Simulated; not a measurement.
```cif
data_structure
_symmetry_space_group_name_H-M 'P 1'
_symmetry_Int_Tables_number 1
_cell_length_a 4.2108
_cell_length_b 4.2108
_cell_length_c 29.7350
_cell_angle_alpha 90.000
_cell_angle_beta 90.000
_cell_angle_gamma 90.000
_cell_volume 527.23
loop_
_atom_site_label
_atom_site_type_symbol
_atom_site_fract_x
_atom_site_fract_y
_atom_site_fract_z
_atom_site_occupancy
Cd1 Cd 0.50000 0.50000 0.40099 1
Cd2 Cd 0.00000 0.00000 0.90099 1
Cd3 Cd 0.50000 0.50000 0.00000 1
Cd4 Cd 0.00000 0.00000 0.50000 1
Cd5 Cd 0.00000 0.00000 0.09901 1
Cd6 Cd 0.50000 0.50000 0.59901 1
Hg1 Hg 0.50000 0.50000 0.19922 1
Hg2 Hg 0.00000 0.00000 0.69922 1
Hg3 Hg 0.00000 0.00000 0.30078 1
Hg4 Hg 0.50000 0.50000 0.80078 1
S1 S 0.50000 0.00000 0.35162 1
S2 S 0.00000 0.50000 0.85162 1
S3 S 0.00000 0.50000 0.45050 1
S4 S 0.50000 0.00000 0.95050 1
S5 S 0.00000 0.50000 0.04950 1
S6 S 0.50000 0.00000 0.54950 1
S7 S 0.50000 0.00000 0.14838 1
S8 S 0.00000 0.50000 0.64838 1
S9 S 0.00000 0.50000 0.25000 1
S10 S 0.50000 0.00000 0.75000 1
```

Space group I-4m2; a structure generated by program, which may or may not match a known phase; computed pressure about −3 GPa in this cell.

These are results of DFT PBEsol, scalar-relativistic, plane waves, PAW, not measurements.

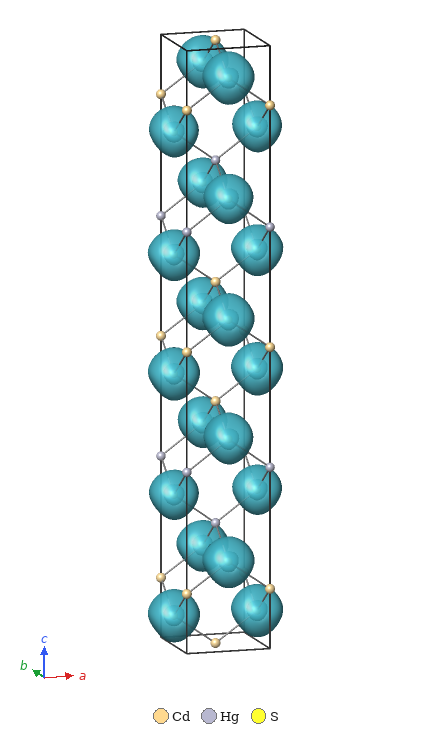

Cd$_{3}$Hg$_{2}$S$_{5}$. Isosurface of the electron localisation function at 0.65 (cyan), seen slightly off an axis. Only the valence region is drawn (cores and ρ < 0.01 e/Å³ removed). Sticks mark near contacts.

Core electrons are frozen (PAW), and the valence fields are smoothed inside the atomic spheres.

**What do the ELF domains correspond to?**

At this value the surface marks out ten regions wrapped around S (the valence shell of each), counted in one cell of 20 atoms. Regions shared between cells count once.

Values along some short contacts:
Cd–S (2.57 Å): the ELF peaks at about 0.90 in the valence shell of S, 0.8 Å from its nucleus, and is about 0.35 at the midpoint. Hg–S (2.59 Å): the ELF peaks at about 0.90 in the valence shell of S, 0.8 Å from its nucleus, and drops to about 0.20 between the two atoms.

Time and hardware: the PBEsol single point behind this (10 atoms in its input) took 13 min (wall time) on 4 threads of Intel Xeon at 2.5 GHz (Skylake/Cascade Lake), with a peak memory of 5.9 GiB. Command: `dft run input.yaml --threads 4 --pin off --max-ram 8192MiB --backend cpu --events-out ev --progress --plain --runs-dir out`. The host was shared, and the program was a development build.
